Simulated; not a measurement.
# Mo3S6 sheet: levels of theory

Aim: for Mo3S6 sheet, compare levels of theory; the runs are relaxing the atoms and single point.

Computed with an electronic-structure code (DFT PBE+D3(BJ), scalar-relativistic, plane waves, PAW, and further levels as typed in the inputs, unless a step's input says otherwise).

## 1. The system as given

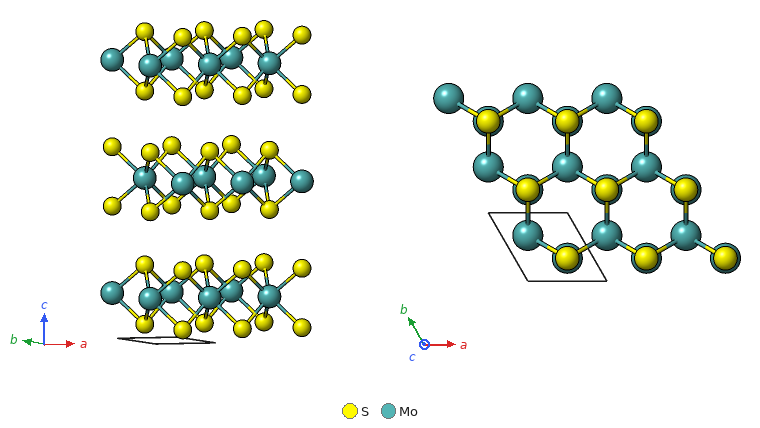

The starting structure, seen from the side (left, normal up) and from above (right) (sulfur yellow, molybdenum teal). 3×3×1 cells are drawn.

Structure file:

```
CELL_PARAMETERS angstrom
3.16000 0.00000 0.00000
-1.58000 2.73664 0.00000
0.00000 0.00000 31.43000
ATOMIC_POSITIONS crystal
S 0.66667 0.33333 0.25453
Mo 0.33333 0.66667 0.30433
S 0.66667 0.33333 0.35412
S 0.33333 0.66667 0.45021
Mo 0.66667 0.33333 0.50000
S 0.33333 0.66667 0.54979
S 0.66667 0.33333 0.64588
Mo 0.33333 0.66667 0.69567
S 0.66667 0.33333 0.74547
```

## 2. Relaxing the atoms: Mo3S6 sheet, no spin

Input file input.yaml:

```yaml
crystal:
  lattice:
    - [3.16, 0.0, 0.0]
    - [-1.58, 2.736640276, 0.0]
    - [0.0, 0.0, 31.43]
  atoms:
    - { symbol: S, position: [0.6666666667, 0.3333333333, 0.2545338848] }
    - { symbol: Mo, position: [0.3333333333, 0.6666666667, 0.304327076] }
    - { symbol: S, position: [0.6666666667, 0.3333333333, 0.3541202673] }
    - { symbol: S, position: [0.3333333333, 0.6666666667, 0.4502068088] }
    - { symbol: Mo, position: [0.6666666667, 0.3333333333, 0.5] }
    - { symbol: S, position: [0.3333333333, 0.6666666667, 0.5497931912] }
    - { symbol: S, position: [0.6666666667, 0.3333333333, 0.6458797327] }
    - { symbol: Mo, position: [0.3333333333, 0.6666666667, 0.695672924] }
    - { symbol: S, position: [0.6666666667, 0.3333333333, 0.7454661152] }
scf:
  occupations: { method: fixed }
  n_extra_bands: 6
output:
  forces: true
  stress: false
  write_density: true
  write_potential: true
  elf: true
  volumetric_format: npy
kpoints:
  mp_grid: { grid: [12, 12, 1] }
efield:
  axis: 3
  dipole_correction: true
hamiltonian:
  xc: pbe
  dispersion: d3bj
relax:
  f_tol: 0.005
  max_steps: 120
```

Run with:

```console
dft run input.yaml --threads 4 --pin off --max-ram 11264MiB --backend cpu --events-out ev --progress --plain --runs-dir out
```

Log:

```text
Warning: RAYON_NUM_THREADS=4 ignored (pool sized by the plan → 4); use --threads N
scf.n_extra_bands = 6 over 39 filled bands (N_el = 78.0): the run solves 45 bands
Engine: dft, x86_64-unknown-linux-gnu
Pseudopotentials: kind: paw
Pseudopotential: S, paw, valence charge 6, recommended cutoff 420 eV (normal), S.paw
Pseudopotential: Mo, paw, valence charge 14, recommended cutoff 420 eV (normal), Mo.paw
Functional definition: PBE
  parameter kappa = 0.804
  parameter beta = 0.06672455060314922
  exchange = pbe_x(kappa = kappa, mu = beta*pi^2/3)
  correlation = pbe_c(beta = beta)
Crystal: 9 atoms, lattice volume = 271.800 Å³
Basis set: ecut = 420 eV, 5241 PW (Γ), exchange–correlation on 48×48×432 points (8 copies of the dense FFT grid, shifted against one another)
Bands: 45, of which v1, the nominal top of the filled ones, is band 39 counted from 1 (38 counted from 0)
Symmetry: 6 space group operations
k-points: 19 of 144 (time reversal used)
Non-local potential: S, projectors of the file, l = 0: 2, l = 1: 2, l = 2: 2
Non-local potential: Mo, projectors of the file, l = 0: 3, l = 1: 2, l = 2: 2, l = 3: 1
PAW form: soft (Blöchl's): semilocal exchange-correlation on the pseudo side does not see the compensation charge
PAW one-centre angular grid: S, 110 points (default); XC on 64 Gauss nodes
PAW one-centre angular grid: Mo, 590 points (default); XC on 64 Gauss nodes
Initial density: superposition of atomic densities (neutral atoms: chi_scale 0, normalization atom), corrected by the library's trained network
Initial wavefunctions: pseudopotential atomic-orbital guess
Functional: x = pbe(κ = 0.804, μ = 0.2195149727645171), c = pbe(β = 0.06672455060314922)
SCF iter   1: F=—  HF=-20291.828934 eV  |F-HF|=—  |Δ(HF+E_count)|=         —  Δρ=4.45e-3  dr2=1.00e-1  ethr=1.77e-3  p=0.000 e·Å  D=1.93e-13 V/Å  ΔV_dip=-0.00 eV  dr2_dipole=3.30e-7  V_vac-E_F(+/−)=5.26/5.26 eV  ⟨swp⟩=5.8  Hψ=3585  notcnv=0  defer=60
efield: sawtooth ramp at fractional position 0.9500 (placed from the atoms, in the widest stretch of the axis that holds none; the zero of the levels goes with the place), width 0.1000; the density the first Hamiltonian is built on has a dipole p = 0.000 e·Å; the dipole correction subtracts the counter field D = 1.93e-13 V/Å, which shifts the + side's vacuum level by -0.00 eV against the − side's; the planar-averaged density in the ramp window peaks in size at 5.1e-5 e/Å³
preconditioner: auto → Resta (q_TF=auto, 2.216 Å⁻¹)  ε∞=5.9  [insulator: Δε(μ)=1.046 eV  Ē_g=7.492 eV  n_scr=22 (ndim 8)  ℏωp=16.6 eV  f_vac=0.409  ε∞_Penn≈5.9  vacuum switching on, ρ_ref=4.1e-3 e/Å³]
SCF iter   2: F=—  HF=-20291.834902 eV  |F-HF|=—  |Δ(HF+E_count)|=   5.97e-3  Δρ=2.54e-3  dr2=1.17e-2  ethr=1.28e-4  p=0.000 e·Å  D=5.74e-5 V/Å  ΔV_dip=-0.00 eV  dr2_dipole=1.89e-7  V_vac-E_F(+/−)=5.44/5.44 eV  ⟨swp⟩=2.7  Hψ=1373  notcnv=0  defer=69
density mixer auto → msr1: gapped (density of states about μ 0.17 of a free-electron gas's, 22 screened modes)
SCF iter   3: F=—  HF=-20291.838807 eV  |F-HF|=—  |Δ(HF+E_count)|=   3.90e-3  Δρ=1.46e-3  dr2=2.20e-3  ethr=1.50e-5  p=0.000 e·Å  D=1.89e-5 V/Å  ΔV_dip=-0.00 eV  dr2_dipole=6.59e-10  V_vac-E_F(+/−)=5.37/5.38 eV  ⟨swp⟩=3.0  Hψ=1325  notcnv=0  defer=74
SCF iter   4: F=—  HF=-20291.841356 eV  |F-HF|=—  |Δ(HF+E_count)|=   2.55e-3  Δρ=5.43e-4  dr2=5.92e-4  ethr=2.82e-6  p=0.000 e·Å  D=1.03e-5 V/Å  ΔV_dip=-0.00 eV  dr2_dipole=2.43e-8  V_vac-E_F(+/−)=5.37/5.37 eV  ⟨swp⟩=2.5  Hψ=1303  notcnv=0  defer=76
SCF iter   5: F=—  HF=-20291.841626 eV  |F-HF|=—  |Δ(HF+E_count)|=   2.70e-4  Δρ=1.03e-4  dr2=2.73e-5  ethr=7.59e-7  p=-0.000 e·Å  D=-3.44e-6 V/Å  ΔV_dip=0.00 eV  dr2_dipole=8.11e-10  V_vac-E_F(+/−)=5.37/5.37 eV  ⟨swp⟩=2.2  Hψ=1358  notcnv=0  defer=69
SCF iter   6: F=—  HF=-20291.841637 eV  |F-HF|=—  |Δ(HF+E_count)|=   1.13e-5  Δρ=2.56e-5  dr2=4.55e-6  ethr=3.50e-8  p=0.000 e·Å  D=2.89e-7 V/Å  ΔV_dip=-0.00 eV  dr2_dipole=9.89e-11  V_vac-E_F(+/−)=5.37/5.37 eV  ⟨swp⟩=2.8  Hψ=1779  notcnv=0  defer=72
SCF iter   7: F=-20291.841637 eV  HF=-20291.841637 eV  |F-HF|=2.36e-7  |Δ(HF+E_count)|=   2.49e-7  Δρ=9.07e-6  dr2=5.17e-7  ethr=8.01e-10  p=-0.000 e·Å  D=-3.55e-7 V/Å  ΔV_dip=0.00 eV  dr2_dipole=1.85e-10  V_vac-E_F(+/−)=5.37/5.37 eV  ⟨swp⟩=10.2  Hψ=7972  notcnv=0
SCF 1 converged in 7 iterations: F = -20291.841637 eV  dr2 = 5.17e-7
relax step   1: F+E_penalty+E_count = -20291.84163673 eV  Δ(F+E_penalty+E_count) = +0.000e0 eV  max|allowed force component| = 3.313e-2 eV/Å  Δτ_max = 0.0000 Å  (7 SCF iters, dr2 threshold 6.25e-7 eV, accepted)
[... 19 lines left out ...]
relax step   2: F+E_penalty+E_count = -20291.84465155 eV  Δ(F+E_penalty+E_count) = -3.015e-3 eV  max|allowed force component| = 6.739e-2 eV/Å  Δτ_max = 0.1556 Å  (12 SCF iters, accepted)
[... 12 lines left out ...]
relax step   3: F+E_penalty+E_count = -20291.84659102 eV  Δ(F+E_penalty+E_count) = -1.939e-3 eV  max|allowed force component| = 2.582e-2 eV/Å  Δτ_max = 0.0627 Å  (8 SCF iters, dr2 threshold 2.84e-7 eV, accepted)
[... 10 lines left out ...]
relax step   4: F+E_penalty+E_count = -20291.84666856 eV  Δ(F+E_penalty+E_count) = -7.754e-5 eV  max|allowed force component| = 2.333e-3 eV/Å  Δτ_max = 0.0073 Å  (6 SCF iters, dr2 threshold 9.79e-8 eV, accepted)
[... 7 lines left out ...]
relax step   5: F+E_penalty+E_count = -20291.84666857 eV  Δ(F+E_penalty+E_count) = -1.239e-8 eV  max|allowed force component| = 2.345e-3 eV/Å  Δτ_max = 0.0000 Å  (3 SCF iters, accepted)
NSCF: frozen V_eff on 19 k-points
the band table was solved once a step of the walk had ended and its energy, with any forces and stress, was formed, with the checks that follow a solve (4531 applications of the Hamiltonian). They found nothing against the state; the energy, forces and stress were not computed again (output.eigenvalues in the input reference)
SCF converged after 3 iterations
Stability not checked: this state was not tested for a lower state beside it, because the mixer in use, unlike msr1, does not test its closes by its own steps (another_mixer; see scf.mixing.algorithm and scf.lower_state_search)
Free energy (F): -20291.846669 eV
Harris-Foulkes:  -20291.846669 eV  (|F-HF|=6.08e-10)
Internal energy: -20291.846669 eV  (E = F + TS)
E sigma→0 (E₀):  -20291.846669 eV
Fermi energy:    4.267449 eV
Dipole field:    D = -0.000000 V/Å  (p = -0.000001 e·Å, saw-weighted, corrected)
Work function:   Φ+ = 5.2888 eV   Φ− = 5.2888 eV
Levels:          The Fermi level and band energies are counted from a zero that moves with the ramp; work functions are not
--- Per-component energies (eV) ---
  E_band       = -984.225576
  E_kinetic    = 1969.703868
  E_local      = -70368.052934  (includes V_loc(G=0)·N_el)
  E_nonlocal   = 597.631407
  E_hartree    = 34246.295303
  E_xc         = -1136.214872
  E_vxc        = -1215.970254  (∫ρ·V_xc dr)
  E_paw        = -13204.685773  (= ΣΔE_a)
  E_vpaw       = -460.143598  (= ΣTr[D̂ρ^β])
  E_aug_tail   = 0.000121  (compensation charges beyond the density's cutoff)
  E_efield     = 0.000000  (sawtooth field / dipole correction)
  E_vefield    = 0.000000  (∫n·V_field dr)
  E_ewald      = 27607.022370
  E_disp       = -3.546159  (pairwise vdW)
  E_smearing   = -0.000000  (= −TS)
  E_closure    = 0.000000  (closes the sum)
  Σ components = -20291.846669   (vs F -20291.846669, Δ=0.00e0)
--- Forces (eV/Å), atoms counted from 1 ---
  atom   1  S      0.00000000    -0.00000000    -0.00060364
  atom   2  Mo    -0.00000000    -0.00000000    -0.00039793
  atom   3  S      0.00000000    -0.00000000     0.00130876
  atom   4  S     -0.00000000     0.00000000    -0.00224044
  atom   5  Mo     0.00000000     0.00000000     0.00002534
  atom   6  S      0.00000000     0.00000000     0.00234536
  atom   7  S      0.00000000    -0.00000000    -0.00142546
  atom   8  Mo     0.00000000    -0.00000000     0.00037575
  atom   9  S      0.00000000    -0.00000000     0.00061210
  max |Σ_I F_I| component: 1.55e-7 eV/Å
--- Band table (eV; the first three rows and the last of 19) ---
  k-point 0: bands = ["-57.2140", "-57.2115", "-57.2115", "-31.3677", "-31.3649", "-31.3649", "-31.1370", "-31.1370", "-31.1327", "-31.1327", "-31.1327", "-31.1327", "-10.6975", "-10.5694", "-10.4524", "-9.4371", "-9.2269", "-9.0581", "-2.5308", "-2.1201", "-1.6838", "1.0048", "1.0048", "1.0092", "1.0266", "1.0266", "1.0284", "1.0284", "1.7526", "2.1167", "2.1167", "2.1498", "2.1498", "2.1634", "2.1634", "2.6235", "3.3152", "3.9421", "4.2674", "6.4086", "6.4086", "6.4288", "6.4288", "6.4444", "6.4444"]
[... 3 lines left out ...]
--- Relaxed structure (5 steps of the walk, 5 accepted, 0 SCFs on fresh bases) ---
  F+E_penalty+E_count = -20291.84666857 eV   max|allowed force component| = 2.345e-3 eV/Å
  atoms:
    - { symbol: S, position: [0.6666666666666667, 0.33333333333333337, 0.2577706744252472] }
    - { symbol: Mo, position: [0.33333333333333337, 0.6666666666666667, 0.30755613157387107] }
    - { symbol: S, position: [0.6666666666666667, 0.33333333333333337, 0.35728928379384156] }
    - { symbol: S, position: [0.33333333333333337, 0.6666666666666667, 0.4502900405483852] }
    - { symbol: Mo, position: [0.6666666666666667, 0.33333333333333337, 0.4999975374475254] }
    - { symbol: S, position: [0.33333333333333337, 0.6666666666666667, 0.5497050336624458] }
    - { symbol: S, position: [0.6666666666666667, 0.33333333333333337, 0.6427131916612249] }
    - { symbol: Mo, position: [0.33333333333333337, 0.6666666666666667, 0.6924463289586689] }
    - { symbol: S, position: [0.6666666666666667, 0.33333333333333337, 0.7422317779287907] }
```

Wall time 76 s (4 threads of Intel Xeon at 2.50GHz (Skylake/Cascade Lake), shared host); peak memory 0.77 GiB.

Relaxation path:

```
step  E - E(step 1) (eV/cell)  largest force component (eV/Å)
   1                   0.0000                          0.0331
   2                  -0.0030                          0.0674
   3                  -0.0050                          0.0258
   4                  -0.0050                          0.0023
   5                  -0.0050                          0.0023
```

Step 1 is the start.

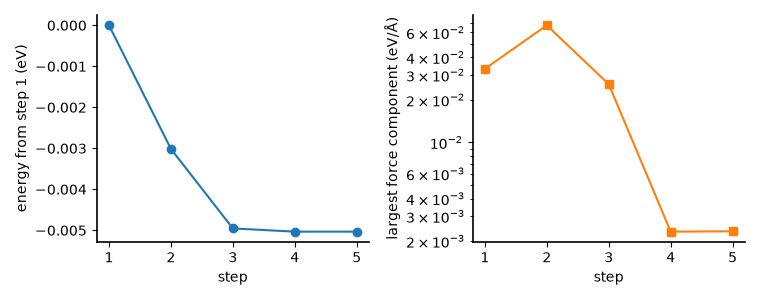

Energy and largest force along the relaxation.

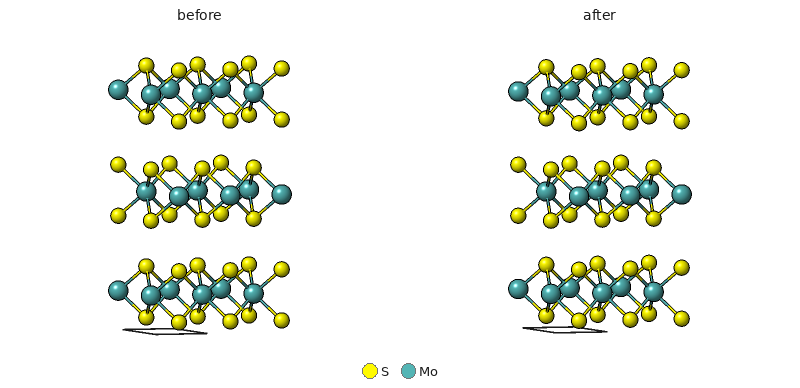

Before and after, at one scale.

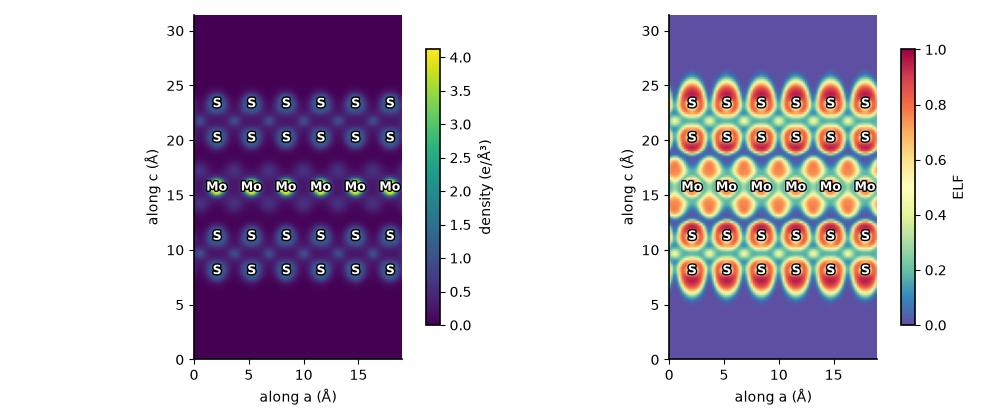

Density (left) and ELF (right) in a lattice plane of the grid's cell (edges 3.16 and 31.43 Å, at 0.333 of the third edge), which holds S and Mo. Only atoms in the plane are labelled; the density scale stops at 4.12 e/Å³. Both are smooth fields of the valence electrons: close to the nuclei they are not physical.

Outside the cores ELF peaks at 0.96 beside S, off the lines to its neighbours, 0.9 Å from S; 0.86 on the S–Mo line, 0.8 Å from S; 0.86 in the shell around S, 0.8 Å from S.

## 3. Single point: LDA

It takes the final geometry of step 2.

Input file input.yaml:

```yaml
crystal:
  lattice:
    - [3.16, 0.0, 0.0]
    - [-1.58, 2.736640276, 0.0]
    - [0.0, 0.0, 31.43]
  atoms:
    - { symbol: S, position: [0.6666666667, 0.3333333333, 0.2577706744] }
    - { symbol: Mo, position: [0.3333333333, 0.6666666667, 0.3075561316] }
    - { symbol: S, position: [0.6666666667, 0.3333333333, 0.3572892838] }
    - { symbol: S, position: [0.3333333333, 0.6666666667, 0.4502900405] }
    - { symbol: Mo, position: [0.6666666667, 0.3333333333, 0.4999975374] }
    - { symbol: S, position: [0.3333333333, 0.6666666667, 0.5497050337] }
    - { symbol: S, position: [0.6666666667, 0.3333333333, 0.6427131917] }
    - { symbol: Mo, position: [0.3333333333, 0.6666666667, 0.692446329] }
    - { symbol: S, position: [0.6666666667, 0.3333333333, 0.7422317779] }
scf:
  occupations: { method: fixed }
  n_extra_bands: 6
output:
  eigenvalues: true
kpoints:
  mp_grid: { grid: [12, 12, 1] }
efield:
  axis: 3
  dipole_correction: true
hamiltonian:
  xc: lda
```

Run with:

```console
dft run input.yaml --threads 4 --pin off --max-ram 11264MiB --backend cpu --events-out ev --progress --plain --runs-dir out
```

Log, cut to the lines that bear on the results:

```text
Warning: RAYON_NUM_THREADS=4 ignored (pool sized by the plan → 4); use --threads N
scf.n_extra_bands = 6 over 39 filled bands (N_el = 78.0): the run solves 45 bands
[...]
[... 3 set-up lines as earlier in the session ...]
Functional definition: SPW92
[...]
Crystal: 9 atoms, lattice volume = 271.800 Å³
Basis set: ecut = 420 eV, 5241 PW (Γ)
Bands: 45, of which v1, the nominal top of the filled ones, is band 39 counted from 1 (38 counted from 0)
[... 1 set-up line as earlier in the session ...]
Space group: P3m1 (ITA 156), of the structure as read, at distance tolerance 6.5e-5 Å
k-points: 19 of 144 (time reversal used)
[...]
SCF iter   1: F=—  HF=-19754.491682 eV  |F-HF|=—  |Δ(HF+E_count)|=         —  Δρ=6.09e-3  dr2=1.45e-1  ethr=1.77e-3  p=0.000 e·Å  D=1.98e-7 V/Å  ΔV_dip=-0.00 eV  dr2_dipole=5.57e-8  V_vac-E_F(+/−)=5.38/5.39 eV  ⟨swp⟩=6.1  Hψ=3662  notcnv=0  defer=60
[...]
density mixer auto → msr1: gapped (density of states about μ 0.19 of a free-electron gas's, 22 screened modes)
[...]
SCF iter   9: F=-19754.484059 eV  HF=-19754.484059 eV  |F-HF|=1.43e-8  |Δ(HF+E_count)|=   3.71e-8  Δρ=2.58e-6  dr2=3.46e-8  ethr=1.28e-10  p=0.000 e·Å  D=6.50e-7 V/Å  ΔV_dip=-0.00 eV  dr2_dipole=4.06e-11  V_vac-E_F(+/−)=5.50/5.50 eV  ⟨swp⟩=10.8  Hψ=3512  notcnv=0
[...]
SCF converged after 9 iterations
Free energy (F): -19754.484059 eV
[...]
E sigma→0 (E₀):  -19754.484059 eV
Fermi energy:    4.050496 eV
Dipole field:    D = -0.000007 V/Å  (p = -0.000010 e·Å, saw-weighted, corrected)
Work function:   Φ+ = 5.5026 eV   Φ− = 5.5024 eV
Levels:          The Fermi level and band energies are counted from a zero that moves with the ramp; work functions are not
[...]
--- Band table (eV; the first three rows and the last of 19) ---
[...]
```

It took 22 s on 4 threads of Intel Xeon at 2.50GHz (Skylake/Cascade Lake), shared host; peak memory 0.67 GiB.

## 4. Single point: PBE

It takes the final geometry of step 2.

input.yaml: that of step 3 with these lines changed.

```diff
@@ -26,2 +26,2 @@
 hamiltonian:
-  xc: lda
+  xc: pbe
```

Run with:

```console
dft run input.yaml --threads 4 --pin off --max-ram 11264MiB --backend cpu --events-out ev --progress --plain --runs-dir out
```

Log, cut to the lines that bear on the results:

```text
Warning: RAYON_NUM_THREADS=4 ignored (pool sized by the plan → 4); use --threads N
scf.n_extra_bands = 6 over 39 filled bands (N_el = 78.0): the run solves 45 bands
[...]
[... 4 set-up lines as earlier in the session ...]
[...]
Crystal: 9 atoms, lattice volume = 271.800 Å³
Basis set: ecut = 420 eV, 5241 PW (Γ)
Bands: 45, of which v1, the nominal top of the filled ones, is band 39 counted from 1 (38 counted from 0)
[... 2 set-up lines as earlier in the session ...]
k-points: 19 of 144 (time reversal used)
[...]
SCF iter   1: F=—  HF=-20288.288651 eV  |F-HF|=—  |Δ(HF+E_count)|=         —  Δρ=4.47e-3  dr2=1.08e-1  ethr=1.77e-3  p=0.000 e·Å  D=1.98e-7 V/Å  ΔV_dip=-0.00 eV  dr2_dipole=3.04e-7  V_vac-E_F(+/−)=5.16/5.16 eV  ⟨swp⟩=5.8  Hψ=3581  notcnv=0  defer=61
[...]
density mixer auto → msr1: gapped (density of states about μ 0.19 of a free-electron gas's, 22 screened modes)
[...]
SCF iter   9: F=-20288.300673 eV  HF=-20288.300673 eV  |F-HF|=2.36e-8  |Δ(HF+E_count)|=   3.76e-8  Δρ=2.25e-6  dr2=3.32e-8  ethr=1.28e-10  p=-0.000 e·Å  D=-4.49e-7 V/Å  ΔV_dip=0.00 eV  dr2_dipole=6.92e-11  V_vac-E_F(+/−)=5.29/5.29 eV  ⟨swp⟩=1.0  Hψ=2122  notcnv=0
[...]
SCF converged after 9 iterations
Free energy (F): -20288.300673 eV
[...]
E sigma→0 (E₀):  -20288.300673 eV
Fermi energy:    4.267146 eV
Dipole field:    D = 0.000009 V/Å  (p = 0.000014 e·Å, saw-weighted, corrected)
Work function:   Φ+ = 5.2885 eV   Φ− = 5.2888 eV
Levels:          The Fermi level and band energies are counted from a zero that moves with the ramp; work functions are not
[...]
--- Band table (eV; the first three rows and the last of 19) ---
[...]
```

It took 24 s on 4 threads of Intel Xeon at 2.50GHz (Skylake/Cascade Lake), shared host; peak memory 0.69 GiB.

(Part 1 of 2 ends here.)
